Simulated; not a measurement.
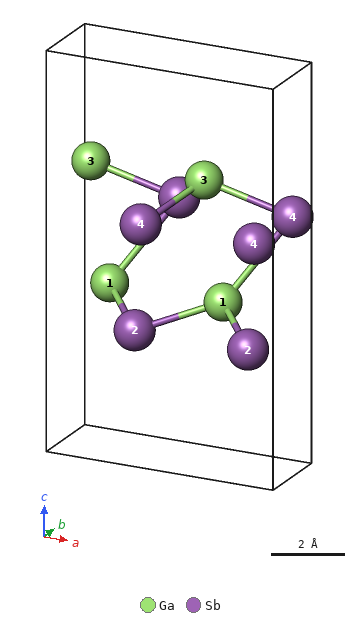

The structure as given in the input (ball-and-stick view of the 2 × 1 repeat of the cell, with the vacuum cut short, seen slightly off an axis; atoms are numbered from 1 in the order of the input). An atom can appear more than once, as a periodic image.

Geometry relaxation of GaSb (part 1 of 2)

System: GaSb (slab, 4 atoms in the cell).
Method: DFT PBE+D3(BJ), scalar-relativistic, plane waves, PAW, PAW set soft_1, no spin polarisation.

The input holds or restrains some coordinates. Forces given for the steps count only the free coordinates. Figures and captions count atoms from 1; the log counts them from 0 in places.

Log
```
Engine: dft, x86_64-unknown-linux-gnu
Pseudopotentials: kind: paw
Pseudopotential: Ga, paw, valence charge 13, recommended cutoff 420 eV (normal), [file]
Pseudopotential: Sb, paw, valence charge 15, recommended cutoff 420 eV (normal), [file]
Functional definition: PBE
  parameter kappa = 0.804
  parameter beta = 0.06672455060314922
  exchange = pbe_x(kappa = kappa, mu = beta*pi^2/3)
  correlation = pbe_c(beta = beta)
Crystal: 4 atoms, lattice volume = 309.771 Å³
Basis set: ecut = 420 eV, 6069 PW (Γ), exchange–correlation on 60×60×256 points (8 copies of the dense FFT grid, shifted against one another)
Bands: 34, of which v1, the nominal top of the filled ones, is band 28 counted from 1 (27 counted from 0)
Symmetry: 1 space group operations
Space group: P1 (ITA 1), of the structure as read, at distance tolerance 6.8e-5 Å
k-points: 20 of 36 (time reversal used)
Non-local potential: Ga, projectors of the file, l = 0: 2, l = 1: 2, l = 2: 3, l = 3: 1
Non-local potential: Sb, projectors of the file, l = 0: 2, l = 1: 2, l = 2: 2, l = 3: 1
PAW form: soft (Blöchl's): semilocal exchange-correlation on the pseudo side does not see the compensation charge
PAW one-centre angular grid: Ga, 590 points (default); XC on 64 Gauss nodes
PAW one-centre angular grid: Sb, 590 points (default); XC on 64 Gauss nodes
Initial density: superposition of atomic densities (neutral atoms: chi_scale 0, normalization atom)
Initial wavefunctions: pseudopotential atomic-orbital guess
Functional: x = pbe(κ = 0.804, μ = 0.2195149727645171), c = pbe(β = 0.06672455060314922)
iter 1 solved again at ethr=1.78e-3 eV; its pass at ethr=3.10e-3 eV (dr2=9.99e-1 eV) is discarded
SCF iter   1: F=—  HF=-20535.478537 eV  |F-HF|=—  |Δ(HF+E_count)|=         —  Δρ=1.47e-2  dr2=1.00e0  ethr=1.78e-3  p=-0.000 e·Å  D=-4.35e-6 V/Å  ΔV_dip=0.00 eV  dr2_dipole=1.24e-1  V_vac-E_F(+/−)=5.52/5.52 eV  ⟨swp⟩=1.1  Hψ=3883  notcnv=0
efield: sawtooth ramp at fractional position 0.8295 (placed from the atoms, in the widest stretch of the axis that holds none; the zero of the levels goes with the place), width 0.0400; the density the first Hamiltonian is built on has a dipole p = -0.000 e·Å; the dipole correction subtracts the counter field D = -4.35e-6 V/Å, which shifts the + side's vacuum level by +0.00 eV against the − side's; the planar-averaged density in the ramp window peaks in size at 3.6e-6 e/Å³
preconditioner: auto → Resta (q_TF=auto, 2.052 Å⁻¹)  ε∞=1.9  [insulator: Δε(μ)=0.302 eV  Ē_g=12.996 eV  σ=0.050 eV  W_gap=1.00  n_scr=54 (ndim 8)  ℏωp=12.7 eV  f_vac=0.581  D(μ)=0.00/eV (n_scr^D=0)  ε∞_Penn≈1.9  vacuum switching on, ρ_ref=1.2e-2 e/Å³]
SCF iter   2: F=—  HF=-20535.555439 eV  |F-HF|=—  |Δ(HF+E_count)|=   7.69e-2  Δρ=9.75e-3  dr2=2.45e0  ethr=1.78e-3  p=0.181 e·Å  D=1.06e-1 V/Å  ΔV_dip=-2.00 eV  dr2_dipole=1.11e0  V_vac-E_F(+/−)=3.62/5.62 eV  ⟨swp⟩=3.7  Hψ=1786  notcnv=0  defer=28  recentre
preconditioner: auto → LDOS  [insulator: Δε(μ)=0.056 eV  Ē_g=13.185 eV  σ=0.050 eV  W_gap=0.57  n_scr=54 (ndim 8)  ℏωp=12.7 eV  f_vac=0.586  D(μ)=1.49/eV (n_scr^D=4)  ε∞_Penn≈1.9  β→1.0]
SCF iter   3: F=—  HF=-20535.373041 eV  |F-HF|=—  |Δ(HF+E_count)|=   1.82e-1  Δρ=9.33e-3  dr2=3.68e-1  ethr=1.78e-3  p=0.028 e·Å  D=1.64e-2 V/Å  ΔV_dip=-0.31 eV  dr2_dipole=3.92e-2  V_vac-E_F(+/−)=4.99/5.30 eV  ⟨swp⟩=3.4  Hψ=1151  notcnv=0  defer=30
SCF iter   4: F=—  HF=-20535.345056 eV  |F-HF|=—  |Δ(HF+E_count)|=   2.80e-2  Δρ=2.38e-3  dr2=2.50e-2  ethr=6.56e-4  p=0.063 e·Å  D=3.67e-2 V/Å  ΔV_dip=-0.69 eV  dr2_dipole=3.63e-4  V_vac-E_F(+/−)=4.09/4.78 eV  ⟨swp⟩=3.4  Hψ=1056  notcnv=0  defer=32
SCF iter   5: F=—  HF=-20535.330881 eV  |F-HF|=—  |Δ(HF+E_count)|=   1.42e-2  Δρ=5.85e-4  dr2=1.34e-3  ethr=4.46e-5  p=0.063 e·Å  D=3.68e-2 V/Å  ΔV_dip=-0.70 eV  dr2_dipole=3.98e-4  V_vac-E_F(+/−)=4.13/4.83 eV  ⟨swp⟩=2.1  Hψ=1119  notcnv=0  defer=32
SCF iter   6: F=—  HF=-20535.331024 eV  |F-HF|=—  |Δ(HF+E_count)|=   1.43e-4  Δρ=1.24e-4  dr2=5.02e-5  ethr=2.40e-6  p=0.059 e·Å  D=3.47e-2 V/Å  ΔV_dip=-0.66 eV  dr2_dipole=5.74e-7  V_vac-E_F(+/−)=4.16/4.81 eV  ⟨swp⟩=2.0  Hψ=908  notcnv=0  defer=32
SCF iter   7: F=—  HF=-20535.331114 eV  |F-HF|=—  |Δ(HF+E_count)|=   9.02e-5  Δρ=4.00e-5  dr2=8.75e-6  ethr=8.96e-8  p=0.059 e·Å  D=3.44e-2 V/Å  ΔV_dip=-0.65 eV  dr2_dipole=1.07e-6  V_vac-E_F(+/−)=4.15/4.81 eV  ⟨swp⟩=2.0  Hψ=1044  notcnv=0  defer=32
SCF iter   8: F=—  HF=-20535.331119 eV  |F-HF|=—  |Δ(HF+E_count)|=   4.27e-6  Δρ=1.96e-5  dr2=1.06e-6  ethr=1.56e-8  p=0.059 e·Å  D=3.44e-2 V/Å  ΔV_dip=-0.65 eV  dr2_dipole=1.88e-9  V_vac-E_F(+/−)=4.15/4.80 eV  ⟨swp⟩=2.0  Hψ=1009  notcnv=0  defer=32
SCF iter   9: F=-20535.331119 eV  HF=-20535.331119 eV  |F-HF|=6.12e-8  |Δ(HF+E_count)|=   2.83e-7  Δρ=7.85e-6  dr2=1.54e-7  ethr=4.02e-10  p=0.059 e·Å  D=3.44e-2 V/Å  ΔV_dip=-0.65 eV  dr2_dipole=9.63e-10  V_vac-E_F(+/−)=4.15/4.80 eV  ⟨swp⟩=13.8  Hψ=3375  notcnv=0
SCF 1 converged in 9 iterations: F = -20535.331119 eV  dr2 = 1.54e-7
  greatest PAW one-centre occupation: 0.995 electrons in one spin orbital (limit 2), on the Sb atom at site 3 (counted from 0), in its partial waves of l = 2
relax step   1: F+E_penalty+E_count = -20535.33111892 eV  Δ(F+E_penalty+E_count) = +0.000e0 eV  max|allowed force component| = 1.063e-1 eV/Å  Δτ_max = 0.0000 Å  (9 SCF iters, dr2 threshold 2.25e-7 eV, accepted)
Initial density: handed on by an earlier stage of this run
Initial wavefunctions: those handed on with the density
iter 1 solved again at ethr=8.74e-5 eV; its pass at ethr=3.10e-3 eV (dr2=4.89e-2 eV) is discarded
SCF iter   1: F=—  HF=-20535.319022 eV  |F-HF|=—  |Δ(HF+E_count)|=         —  Δρ=5.03e-3  dr2=5.09e-2  ethr=8.74e-5  p=0.059 e·Å  D=3.44e-2 V/Å  ΔV_dip=-0.65 eV  dr2_dipole=4.42e-3  V_vac-E_F(+/−)=4.10/4.75 eV  ⟨swp⟩=1.6  Hψ=2861  notcnv=0  defer=31
efield: sawtooth ramp at fractional position 0.8295 (handed on by an earlier solve), width 0.0400; the density the first Hamiltonian is built on has a dipole p = 0.059 e·Å; the dipole correction subtracts the counter field D = 3.44e-2 V/Å, which shifts the + side's vacuum level by -0.65 eV against the − side's; the planar-averaged density in the ramp window peaks in size at 1.5e-6 e/Å³
preconditioner: auto → LDOS  [insulator: Δε(μ)=0.117 eV  Ē_g=13.275 eV  σ=0.050 eV  W_gap=0.90  n_scr=54 (ndim 8)  ℏωp=12.7 eV  f_vac=0.604  D(μ)=0.45/eV (n_scr^D=2)  ε∞_Penn≈1.9  β→1.0]
SCF iter   2: F=—  HF=-20535.323063 eV  |F-HF|=—  |Δ(HF+E_count)|=   4.04e-3  Δρ=2.15e-3  dr2=4.31e-2  ethr=8.74e-5  p=0.066 e·Å  D=3.88e-2 V/Å  ΔV_dip=-0.73 eV  dr2_dipole=7.20e-3  V_vac-E_F(+/−)=4.05/4.79 eV  ⟨swp⟩=3.0  Hψ=1380  notcnv=0  defer=31
SCF iter   3: F=—  HF=-20535.314578 eV  |F-HF|=—  |Δ(HF+E_count)|=   8.48e-3  Δρ=4.86e-4  dr2=1.39e-3  ethr=7.69e-5  p=0.054 e·Å  D=3.14e-2 V/Å  ΔV_dip=-0.59 eV  dr2_dipole=7.96e-5  V_vac-E_F(+/−)=4.19/4.78 eV  ⟨swp⟩=2.5  Hψ=1313  notcnv=0  defer=31
SCF iter   4: F=—  HF=-20535.314392 eV  |F-HF|=—  |Δ(HF+E_count)|=   1.86e-4  Δρ=1.87e-4  dr2=1.03e-4  ethr=2.48e-6  p=0.054 e·Å  D=3.17e-2 V/Å  ΔV_dip=-0.60 eV  dr2_dipole=1.36e-5  V_vac-E_F(+/−)=4.18/4.78 eV  ⟨swp⟩=2.0  Hψ=1218  notcnv=0  defer=31
SCF iter   5: F=—  HF=-20535.314447 eV  |F-HF|=—  |Δ(HF+E_count)|=   5.46e-5  Δρ=4.93e-5  dr2=8.76e-6  ethr=1.84e-7  p=0.055 e·Å  D=3.19e-2 V/Å  ΔV_dip=-0.60 eV  dr2_dipole=7.31e-7  V_vac-E_F(+/−)=4.18/4.78 eV  ⟨swp⟩=2.0  Hψ=1036  notcnv=0  defer=31
SCF iter   6: F=—  HF=-20535.314448 eV  |F-HF|=—  |Δ(HF+E_count)|=   1.09e-6  Δρ=1.61e-5  dr2=8.85e-7  ethr=1.56e-8  p=0.055 e·Å  D=3.19e-2 V/Å  ΔV_dip=-0.60 eV  dr2_dipole=7.57e-8  V_vac-E_F(+/−)=4.18/4.78 eV  ⟨swp⟩=2.0  Hψ=1009  notcnv=0  defer=31
SCF iter   7: F=-20535.314449 eV  HF=-20535.314449 eV  |F-HF|=9.50e-8  |Δ(HF+E_count)|=   6.21e-7  Δρ=3.74e-6  dr2=3.47e-8  ethr=1.26e-9  p=0.054 e·Å  D=3.18e-2 V/Å  ΔV_dip=-0.60 eV  dr2_dipole=6.81e-10  V_vac-E_F(+/−)=4.18/4.78 eV  ⟨swp⟩=12.3  Hψ=2989  notcnv=0
SCF 2 converged in 7 iterations: F = -20535.314449 eV  dr2 = 3.47e-8
  greatest PAW one-centre occupation: 0.996 electrons in one spin orbital (limit 2), on the Sb atom at site 3 (counted from 0), in its partial waves of l = 2
relax step   2: F+E_penalty+E_count = -20535.31444883 eV  Δ(F+E_penalty+E_count) = +1.667e-2 eV  max|allowed force component| = 2.550e-1 eV/Å  Δτ_max = 0.1949 Å  (7 SCF iters, dr2 threshold 7.07e-7 eV, rejected (line search))
SCF iter   1: F=—  HF=-20535.335783 eV  |F-HF|=—  |Δ(HF+E_count)|=         —  Δρ=3.54e-3  dr2=2.18e-2  ethr=4.54e-4  p=0.054 e·Å  D=3.18e-2 V/Å  ΔV_dip=-0.60 eV  dr2_dipole=1.13e-3  V_vac-E_F(+/−)=4.21/4.81 eV  ⟨swp⟩=5.1  Hψ=2091  notcnv=0  defer=27
efield: sawtooth ramp at fractional position 0.8295 (handed on by an earlier solve), width 0.0400; the density the first Hamiltonian is built on has a dipole p = 0.054 e·Å; the dipole correction subtracts the counter field D = 3.18e-2 V/Å, which shifts the + side's vacuum level by -0.60 eV against the − side's; the planar-averaged density in the ramp window peaks in size at 3.1e-6 e/Å³
preconditioner: auto → LDOS  [metal: Δε(μ)=0.025 eV  Ē_g=13.193 eV  σ=0.050 eV  W_gap=0.26  n_scr=54 (ndim 8)  ℏωp=12.7 eV  f_vac=0.596  D(μ)=1.68/eV (n_scr^D=4)  β→1.0]
SCF iter   2: F=—  HF=-20535.335351 eV  |F-HF|=—  |Δ(HF+E_count)|=   4.33e-4  Δρ=1.18e-3  dr2=8.03e-3  ethr=3.90e-5  p=0.055 e·Å  D=3.23e-2 V/Å  ΔV_dip=-0.61 eV  dr2_dipole=4.15e-4  V_vac-E_F(+/−)=4.19/4.80 eV  ⟨swp⟩=2.9  Hψ=1525  notcnv=0  defer=31
SCF iter   3: F=—  HF=-20535.333740 eV  |F-HF|=—  |Δ(HF+E_count)|=   1.61e-3  Δρ=3.00e-4  dr2=8.54e-4  ethr=1.43e-5  p=0.059 e·Å  D=3.42e-2 V/Å  ΔV_dip=-0.65 eV  dr2_dipole=1.04e-4  V_vac-E_F(+/−)=4.15/4.80 eV  ⟨swp⟩=2.0  Hψ=1298  notcnv=0  defer=31
SCF iter   4: F=—  HF=-20535.333622 eV  |F-HF|=—  |Δ(HF+E_count)|=   1.18e-4  Δρ=6.97e-5  dr2=3.39e-5  ethr=1.53e-6  p=0.058 e·Å  D=3.38e-2 V/Å  ΔV_dip=-0.64 eV  dr2_dipole=3.53e-6  V_vac-E_F(+/−)=4.16/4.80 eV  ⟨swp⟩=2.0  Hψ=1209  notcnv=0  defer=31
SCF iter   5: F=—  HF=-20535.333713 eV  |F-HF|=—  |Δ(HF+E_count)|=   9.18e-5  Δρ=3.94e-5  dr2=4.14e-6  ethr=6.05e-8  p=0.058 e·Å  D=3.37e-2 V/Å  ΔV_dip=-0.64 eV  dr2_dipole=9.67e-8  V_vac-E_F(+/−)=4.16/4.80 eV  ⟨swp⟩=2.0  Hψ=1010  notcnv=0  defer=31
SCF iter   6: F=—  HF=-20535.333712 eV  |F-HF|=—  |Δ(HF+E_count)|=   1.87e-6  Δρ=9.49e-6  dr2=2.53e-7  ethr=7.39e-9  p=0.058 e·Å  D=3.38e-2 V/Å  ΔV_dip=-0.64 eV  dr2_dipole=4.46e-12  V_vac-E_F(+/−)=4.16/4.80 eV  ⟨swp⟩=2.0  Hψ=1009  notcnv=0  defer=31
SCF iter   7: F=-20535.333712 eV  HF=-20535.333712 eV  |F-HF|=6.71e-8  |Δ(HF+E_count)|=   2.57e-7  Δρ=3.08e-6  dr2=3.11e-8  ethr=1.79e-10  p=0.058 e·Å  D=3.38e-2 V/Å  ΔV_dip=-0.64 eV  dr2_dipole=1.13e-9  V_vac-E_F(+/−)=4.16/4.80 eV  ⟨swp⟩=11.9  Hψ=3176  notcnv=0
SCF 3 converged in 7 iterations: F = -20535.333712 eV  dr2 = 3.11e-8
relax step   3: F+E_penalty+E_count = -20535.33371195 eV  Δ(F+E_penalty+E_count) = -2.593e-3 eV  max|allowed force component| = 1.156e-2 eV/Å  Δτ_max = 0.0580 Å  (7 SCF iters, dr2 threshold 1.00e-7 eV, accepted)
SCF iter   1: F=—  HF=-20535.333745 eV  |F-HF|=—  |Δ(HF+E_count)|=         —  Δρ=2.77e-4  dr2=1.31e-4  ethr=2.53e-6  p=0.058 e·Å  D=3.38e-2 V/Å  ΔV_dip=-0.64 eV  dr2_dipole=5.99e-6  V_vac-E_F(+/−)=4.16/4.80 eV  ⟨swp⟩=3.0  Hψ=1667  notcnv=0  defer=31
efield: sawtooth ramp at fractional position 0.8295 (handed on by an earlier solve), width 0.0400; the density the first Hamiltonian is built on has a dipole p = 0.058 e·Å; the dipole correction subtracts the counter field D = 3.38e-2 V/Å, which shifts the + side's vacuum level by -0.64 eV against the − side's; the planar-averaged density in the ramp window peaks in size at 3.6e-6 e/Å³
preconditioner: auto → LDOS  [metal: Δε(μ)=0.029 eV  Ē_g=13.182 eV  σ=0.050 eV  W_gap=0.30  n_scr=54 (ndim 8)  ℏωp=12.7 eV  f_vac=0.596  D(μ)=1.64/eV (n_scr^D=4)  β→1.0]
SCF iter   2: F=—  HF=-20535.333744 eV  |F-HF|=—  |Δ(HF+E_count)|=   8.73e-7  Δρ=9.16e-5  dr2=5.13e-5  ethr=2.34e-7  p=0.058 e·Å  D=3.38e-2 V/Å  ΔV_dip=-0.64 eV  dr2_dipole=4.45e-6  V_vac-E_F(+/−)=4.16/4.80 eV  ⟨swp⟩=2.0  Hψ=1401  notcnv=0  defer=31
SCF iter   3: F=—  HF=-20535.333746 eV  |F-HF|=—  |Δ(HF+E_count)|=   2.77e-6  Δρ=2.32e-5  dr2=4.54e-6  ethr=9.15e-8  p=0.058 e·Å  D=3.40e-2 V/Å  ΔV_dip=-0.64 eV  dr2_dipole=5.24e-7  V_vac-E_F(+/−)=4.16/4.80 eV  ⟨swp⟩=2.0  Hψ=1210  notcnv=0  defer=31
SCF iter   4: F=—  HF=-20535.333818 eV  |F-HF|=—  |Δ(HF+E_count)|=   7.11e-5  Δρ=7.42e-6  dr2=2.83e-7  ethr=8.11e-9  p=0.058 e·Å  D=3.40e-2 V/Å  ΔV_dip=-0.64 eV  dr2_dipole=5.36e-8  V_vac-E_F(+/−)=4.16/4.80 eV  ⟨swp⟩=2.0  Hψ=1210  notcnv=0  defer=31
SCF iter   5: F=—  HF=-20535.333818 eV  |F-HF|=—  |Δ(HF+E_count)|=   3.32e-8  Δρ=3.50e-6  dr2=2.78e-8  ethr=5.05e-10  p=0.058 e·Å  D=3.40e-2 V/Å  ΔV_dip=-0.64 eV  dr2_dipole=2.61e-12  V_vac-E_F(+/−)=4.16/4.80 eV  ⟨swp⟩=2.0  Hψ=1008  notcnv=0  defer=31
SCF iter   6: F=-20535.333818 eV  HF=-20535.333818 eV  |F-HF|=5.55e-9  |Δ(HF+E_count)|=   8.46e-9  Δρ=8.69e-7  dr2=3.15e-9  ethr=1.61e-11  p=0.058 e·Å  D=3.40e-2 V/Å  ΔV_dip=-0.64 eV  dr2_dipole=2.71e-11  V_vac-E_F(+/−)=4.16/4.80 eV  ⟨swp⟩=11.3  Hψ=3107  notcnv=0
SCF 4 converged in 6 iterations: F = -20535.333818 eV  dr2 = 3.15e-9
relax step   4: F+E_penalty+E_count = -20535.33381765 eV  Δ(F+E_penalty+E_count) = -1.057e-4 eV  max|allowed force component| = 5.910e-3 eV/Å  Δτ_max = 0.0102 Å  (6 SCF iters, accepted)
```

Timing: the PBE+D3(BJ) relaxation behind this (4 atoms in its input) took 75 s on one thread of Intel Xeon Platinum 8259CL (Skylake/Cascade Lake), with a peak memory of 0.6 GiB. Command: `dft run input.yaml --threads 1 --pin off --max-ram 3072MiB --backend cpu --events-out ev --progress --plain --runs-dir out`. The host was shared with other jobs. The program was a development build.
